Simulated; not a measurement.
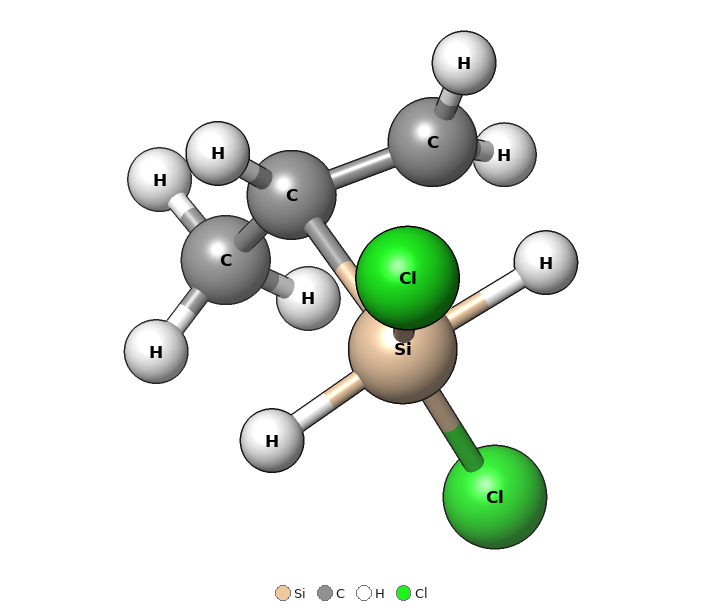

The computed structure is the end point of a PBE0-D4/def2-TZVP saddle-point search. Method: CCSD(T)/CBS estimate, frozen core: MP2 correlation extrapolated from def2-TZVPP and def2-QZVPP, CCSD(T) minus MP2 from the smaller set.

Computed properties:

The species is C3H8Cl2Si.
- T1 diagnostic: 0.014
